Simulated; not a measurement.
# Sc on Nb(110): the work function

The potential energy of an electron, averaged over planes parallel to the surface, for a clean slab of Nb(110) and one with Sc on its upper face (PBE). Zero is each slab's Fermi level.

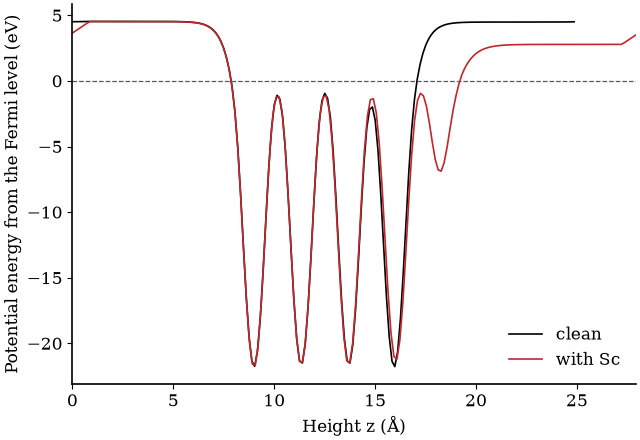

There is one Sc atom to 15.4 Å² of surface. Sc lowers the work function of the covered face from 4.49 to 2.78 eV; the bare lower face of the same slab stays at 4.52 eV. A drop means that the layer carries a dipole with its positive end outwards, of 0.14 e Å for each adsorbate. The slopes at the cell's edges are the counter-step of the dipole correction.

Values given without a source come from calculations.

Wall times of the underlying runs (PBE, cutoff 420 eV), all on 4 threads of Arm Neoverse V1, shared host:

| run | formula | atoms | k-mesh | wall time |
| --- | --- | --- | --- | --- |
| relaxation of atoms | Nb | 4 | 11×11×1 | 18 s |
| relaxation of atoms and DOS | ScNb8 | 18 | 6×6×1 | 9 min |
